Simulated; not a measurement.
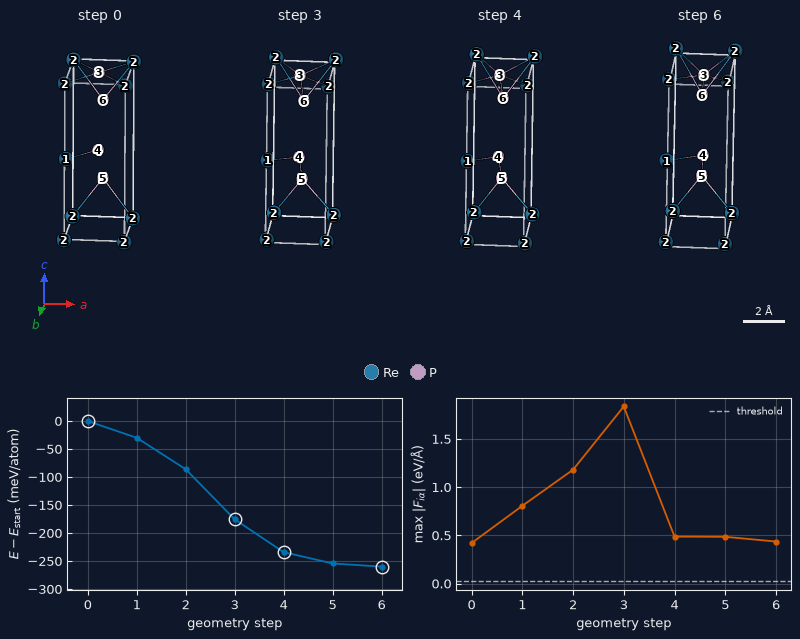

Frames of a relaxation of a crystal of ReP2 (a generated structure, set up in P1) (coarse preliminary run), marked on the history of the run. A ball-and-stick model of the cell of the calculation, seen from a free direction.

Level of theory: DFT PBE, scalar-relativistic, plane waves, PAW. (plane-wave cutoff 420 eV; k-point mesh 8 × 6 × 4; occupations gaussian; smearing width 0.2 eV; no spin polarisation; cell and atoms relaxed; force threshold 0.025 eV/Å; at most 60 steps)

Question: Describe the path.

Answer: The run was cut off at its time limit before the relaxation converged, so the last structure is only a point on the way. The energy falls by 260 meV per atom in 6 geometry steps. The largest force component goes from 0.42 to 0.44 eV/Å. The pressure goes from −2.62 to −1.32 GPa. P4 moves most relative to the cell: 0.30 Å roughly along [2 0 −1]. Largest moves by element: P 0.30 Å, Re 0.28 Å. The volume changes by −1.5 %, with a 3.003 → 2.948 Å (−1.8 %), b 4.039 → 4.069 Å (+0.8 %), c 8.066 → 8.188 Å (+1.5 %), α 90.5° → 100.7°, β 89.7° → 89.3°, γ 89.2° → 86.8°. Among the contacts that change: P4–P5 2.764 → 2.198 Å, P3–P6 2.688 → 2.203 Å, P3–P5 2.793 → 3.264 Å, P4–P6 2.755 → 3.188 Å. Among the angles between lasting bonds that change: Re2–P3–Re2 177.5° → 157.4°, Re2–P3–Re2 178.3° → 159.5°, Re1–P4–Re1 174.3° → 157.7°. The space group stays P1 (No. 1). The run took 2.8 min on 1 thread of Arm Neoverse V2, on a shared host, peak memory 0.49 GiB. From step 0 to 3: P atoms move most (0.34 Å), volume −2.3 %, energy −175 meV per atom. From step 3 to 4: P atoms move most (0.08 Å), volume −0.6 %, energy −58.6 meV per atom. From step 4 to 6: P3 moves most (0.25 Å), volume +1.4 %, energy −25.9 meV per atom.
